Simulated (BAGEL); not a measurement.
# SiF3 (trifluorosilyl): ROHF/aug-cc-pVDZ (density fitting with cc-pvqz-jkfit)

What is the energy change on altering one bond length of SiF3 (trifluorosilyl) at ROHF/aug-cc-pVDZ (density fitting with cc-pvqz-jkfit)? 

The results are computed with BAGEL 1.2.2.

2 further runs of the same task are left out: 2 set aside as unsound or not needed.

## Step 1: The structure to begin with

SiF3: 4 atoms, total charge 0, spin state doublet. SMILES: `F[Si](F)F`. Geometry: relaxed at PBE0-D4/def2-TZVP.

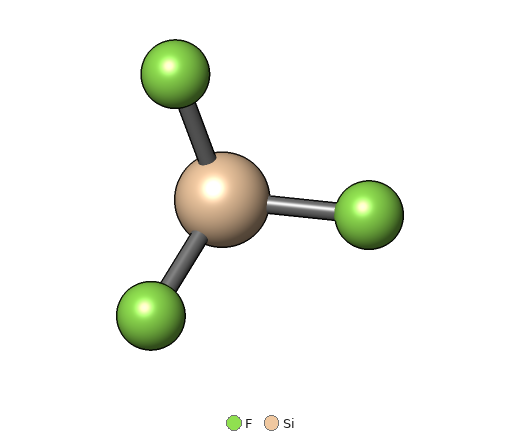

The structure, seen from a chosen angle (fluorine green, silicon light orange).

## Step 2: A single-point energy at ROHF/aug-cc-pVDZ (density fitting with cc-pvqz-jkfit)

File calc.json:

```json
{ "bagel": [

{
  "title": "molecule",
  "basis": "aug-cc-pvdz.json",
  "df_basis": "cc-pvqz-jkfit",
  "angstrom": true,
  "geometry": [
    { "atom": "F", "xyz": [       0.784850,      -0.507040,       1.151700 ] },
    { "atom": "Si", "xyz": [      -0.282750,       0.213060,       0.234280 ] },
    { "atom": "F", "xyz": [      -0.994260,      -0.892250,      -0.644340 ] },
    { "atom": "F", "xyz": [       0.492160,       1.186230,      -0.741640 ] }
  ]
},

{
  "title": "rohf",
  "nopen": 1
},

{
  "title": "print",
  "file": "orbitals.molden",
  "orbitals": true
}

]}
```

The basis set aug-cc-pVDZ is read from a file made from the Basis Set Exchange's data (not shown).

Launch:

```bash
$ BAGEL_NUM_THREADS=1 BAGEL calc.json > calc.out
```

What it wrote:

```text
* using 1 threads per process

  ===============================================================
  ===============================================================

  *** Geometry ***

  { "atom" : "F", "xyz" : [      1.483152,     -0.958167,      2.176398 ] },
  { "atom" : "Si", "xyz" : [     -0.534320,      0.402625,      0.442725 ] },
  { "atom" : "F", "xyz" : [     -1.878879,     -1.686108,     -1.217626 ] },
  { "atom" : "F", "xyz" : [      0.930048,      2.241650,     -1.401496 ] },

  Number of auxiliary basis functions:      466

  Since a DF basis is specified, we compute 2- and 3-index integrals:
    o Being stored without compression. Storage requirement is 0.034 GB

  Number of basis functions:       96
  Number of electrons      :       41

    * METHOD: MOLECULE                             0.14

  *** Open-shell HF ***

  === Nuclear Repulsion ===
   176.7984512233

      * DIIS with orbital gradients will be used.

  === ROHF iteration (aug-cc-pvdz.json) ===
      0       -587.00411125          0.04303410           0.09
      1       -587.24980035          0.03297084           0.09
      2       -587.35800607          0.01865175           0.09
      3       -587.42729483          0.00142185           0.09
      4       -587.42813018          0.00025468           0.09
      5       -587.42824093          0.00007344           0.09
      6       -587.42825541          0.00001331           0.09
      7       -587.42826083          0.00000322           0.12
      8       -587.42826110          0.00000054           0.10
      9       -587.42826112          0.00000018           0.10
     10       -587.42826112          0.00000007           0.10
     11       -587.42826112          0.00000003           0.10
     12       -587.42826112          0.00000001           0.10
    * SCF iteration converged.

    * S^2 (ROHF) is 0.7500

    * Permanent dipole moment:
           (    0.395809,    -0.298041,    -0.327805) a.u.

    * METHOD: ROHF                                 1.35

    * METHOD: PRINT                                0.01

  ===============================================================
```

It took 1.8 s on 1 thread of Intel Xeon 6975P-C (Granite Rapids), shared host; peak memory 0.11 GiB.

## Step 3: The distorted shape

File job.json:

```json
{ "bagel": [

{
  "title": "molecule",
  "basis": "aug-cc-pvdz.json",
  "df_basis": "cc-pvqz-jkfit",
  "angstrom": "true",
  "geometry": [
    { "atom": "F", "xyz": [    0.944990,   -0.615055,    1.289313 ] },
    { "atom": "Si", "xyz": [   -0.282750,    0.213060,    0.234280 ] },
    { "atom": "F", "xyz": [   -0.994260,   -0.892250,   -0.644340 ] },
    { "atom": "F", "xyz": [    0.492160,    1.186230,   -0.741640 ] }
  ]
},
{
  "title": "rohf",
  "nopen": 1
},
{
  "title": "print",
  "file": "orbitals.molden",
  "orbitals": "true"
}

]}
```

The basis set aug-cc-pVDZ is read from a file made from the Basis Set Exchange's data (not shown).

Launch:

```bash
$ BAGEL_NUM_THREADS=1 BAGEL job.json > job.out
```

What it wrote:

```text
* using 1 threads per process

  ===============================================================
  ===============================================================

  *** Geometry ***

  { "atom" : "F", "xyz" : [      1.785772,     -1.162286,      2.436448 ] },
  { "atom" : "Si", "xyz" : [     -0.534320,      0.402625,      0.442725 ] },
  { "atom" : "F", "xyz" : [     -1.878879,     -1.686108,     -1.217626 ] },
  { "atom" : "F", "xyz" : [      0.930048,      2.241650,     -1.401496 ] },

  Number of auxiliary basis functions:      466

  Since a DF basis is specified, we compute 2- and 3-index integrals:
    o Being stored without compression. Storage requirement is 0.034 GB

  Number of basis functions:       96
  Number of electrons      :       41

    * METHOD: MOLECULE                             0.15

  *** Open-shell HF ***

  === Nuclear Repulsion ===
   168.9188967058

      * DIIS with orbital gradients will be used.

  === ROHF iteration (aug-cc-pvdz.json) ===
      0       -586.93561484          0.04534589           0.10
      1       -587.17211203          0.03790725           0.09
      2       -587.30144586          0.02262825           0.10
      3       -587.40404674          0.00183967           0.10
      4       -587.40536718          0.00065520           0.09
      5       -587.40564157          0.00021660           0.09
      6       -587.40568997          0.00006303           0.09
      7       -587.40570291          0.00002089           0.10
      8       -587.40570717          0.00000629           0.10
      9       -587.40570777          0.00000255           0.10
     10       -587.40570765          0.00000139           0.10
     11       -587.40570765          0.00000049           0.10
     12       -587.40570761          0.00000017           0.10
     13       -587.40570761          0.00000009           0.10
     14       -587.40570762          0.00000003           0.10
     15       -587.40570762          0.00000001           0.10
     16       -587.40570762          0.00000000           0.10
    * SCF iteration converged.

    * S^2 (ROHF) is 0.7500

    * Permanent dipole moment:
           (    0.741714,    -0.531340,    -0.029473) a.u.

    * METHOD: ROHF                                 1.74

    * METHOD: PRINT                                0.01

  ===============================================================
```

Wall time 2.2 s (1 thread of Intel Xeon 6975P-C (Granite Rapids), shared host); peak memory 0.11 GiB.

## Step 4: Outcome

At ROHF/aug-cc-pVDZ (density fitting with cc-pvqz-jkfit):

```
                                                          quantity          value
                                         first shape: total energy  -587.42826 Eh
                                        first shape: dipole moment         1.51 D
                                                 first shape: ⟨S²⟩          0.750
                                     distorted shape: total energy  -587.40571 Eh
                                    distorted shape: dipole moment         2.32 D
                                             distorted shape: ⟨S²⟩          0.750
energy change with the F1–Si2 bond stretched from 1.581 to 1.818 Å       0.614 eV
```

In words: With the F1–Si2 bond stretched from 1.581 to 1.818 Å the energy rises by 0.61 eV (59.2 kJ/mol). The first shape isn't relaxed at this level, so the change isn't measured from a minimum.
